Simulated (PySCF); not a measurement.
**BF (SMILES [B]F) at MP2/def2-TZVPP**

What is the vertical ionisation energy of BF at MP2/def2-TZVPP? 

Program for the calculation: PySCF 2.14.0.

**1. The system as given**

BF: 2 atoms, total charge 0, spin state singlet. SMILES: `[B]F`. The coordinates come from a PBE0-D4/def2-TZVP relaxation.

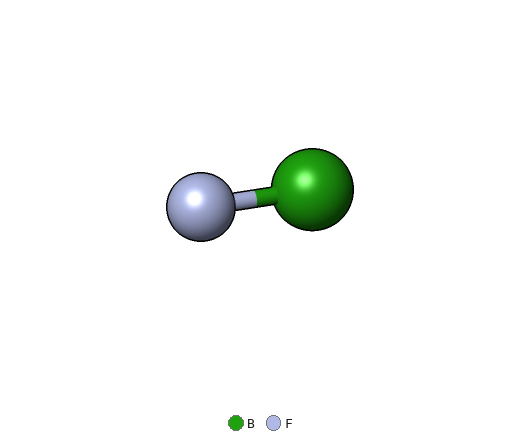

Viewed from a chosen angle; boron green, fluorine light blue.

**2. The energy at MP2/def2-TZVPP**

Input file geometry.xyz:

```xyz
2
BF
B      0.000000     0.000000    -0.009350
F      0.000000     0.000000     1.253740
```

Input file calc.py:

```python
from pyscf import gto, mp

mol = gto.M(
    atom='geometry.xyz',
    max_memory=1860,
    verbose=3,
    basis='def2-tzvpp',
)

calc0 = mol.RHF()
calc0.conv_tol = 1e-10
calc0.kernel()
if not calc0.converged:
    calc0 = calc0.newton().run(calc0.mo_coeff, calc0.mo_occ)

pt = mp.MP2(calc0, frozen=2).run()
energy = pt.e_tot
print('E(%s) = %.9f' % ('MP2', energy))
```

Started as:

```bash
$ OMP_NUM_THREADS=1 python calc.py
```

What it wrote:

```text
converged SCF energy = -124.16224461691
E(RMP2) = -124.482023597489  E_corr = -0.319778980578795
E(SCS-RMP2) = -124.477833013484  E_corr = -0.315588396573862
E(MP2) = -124.482023597
```

Wall time 1.3 s (1 thread of Arm Neoverse N1, shared host); peak memory 0.14 GiB.

**3. The doublet cation**

Input file mol.xyz:

```xyz
2

B      0.000000     0.000000    -0.009350
F      0.000000     0.000000     1.253740
```

Input file run.py:

```python
from pyscf import gto, mp

mol = gto.M(
    atom='mol.xyz',
    max_memory=1860,
    basis='def2-tzvpp',
    spin=1,
    verbose=4,
    charge=1,
)

mf = mol.UHF()
mf.conv_tol = 1e-10
mf.kernel()
if not mf.converged:
    mf = mf.newton().run(mf.mo_coeff, mf.mo_occ)

pt = mp.MP2(mf, frozen=2).run()
energy = pt.e_tot
print('E = %.10f Eh' % energy)
```

Started as:

```bash
$ OMP_NUM_THREADS=1 python run.py
```

What it wrote:

```text
PySCF version 2.14.0

[INPUT] num. atoms = 2
[INPUT] num. electrons = 13
[INPUT] charge = 1
[INPUT] spin (= nelec alpha-beta = 2S) = 1
[INPUT] symmetry False subgroup None
[INPUT] Mole.unit = angstrom
[INPUT] Symbol           X                Y                Z      unit          X                Y                Z       unit  Magmom
[INPUT]  1 B      0.000000000000   0.000000000000  -0.009350000000 AA    0.000000000000   0.000000000000  -0.017668939265 Bohr   0.0
[INPUT]  2 F      0.000000000000   0.000000000000   1.253740000000 AA    0.000000000000   0.000000000000   2.369225231412 Bohr   0.0

nuclear repulsion = 18.8529514851673
number of shells = 22
number of NR pGTOs = 92
number of NR cGTOs = 62
basis = def2-tzvpp
ecp = {}

[... 65 lines left out ...]
converged SCF energy = -123.796619796421  <S^2> = 0.75329013  2S+1 = 2.0032874
[... 1 line left out ...]
******** <class 'pyscf.mp.ump2.UMP2'> ********
nocc = (np.int64(5), np.int64(4)), nmo = (60, 60)
frozen orbitals 2
E(UMP2) = -124.086690064806  E_corr = -0.290070268384581
E(SCS-UMP2) = -124.077680186626  E_corr = -0.281060390204768
E_corr(same-spin) = -0.0773353059885335
E_corr(oppo-spin) = -0.212734962396047
E = -124.0866900648 Eh
```

Run time: 1.6 s. Hardware: 1 thread of Arm Neoverse N1, shared host; peak memory 0.14 GiB.

**4. Outcome**

Level: MP2/def2-TZVPP, 2 core orbitals frozen.

| quantity | value |
| --- | --- |
| singlet BF: total energy | -124.48202 Eh |
| singlet BF: dipole moment (Hartree–Fock density) | 0.87 D |
| singlet BF: HOMO energy (Hartree–Fock orbitals) | -11.02 eV |
| singlet BF: LUMO energy (Hartree–Fock orbitals) | 2.24 eV |
| singlet BF: HOMO–LUMO gap (Hartree–Fock orbitals) | 13.26 eV |
| singlet BF: correlation energy (2 core orbitals frozen) | -319.8 mEh |
| doublet cation: total energy | -124.08669 Eh |
| doublet cation: HOMO energy (Hartree–Fock orbitals) (highest over α and β) | -24.22 eV |
| doublet cation: LUMO energy (Hartree–Fock orbitals) (lowest over α and β) | -9.12 eV |
| doublet cation: correlation energy (2 core orbitals frozen) | -290.1 mEh |
| doublet cation: ⟨S²⟩ of the reference determinant | 0.753 |
| vertical ionisation energy (to the doublet cation) | 10.758 eV |

In words: The vertical ionisation energy comes to 10.76 eV (248 kcal/mol).
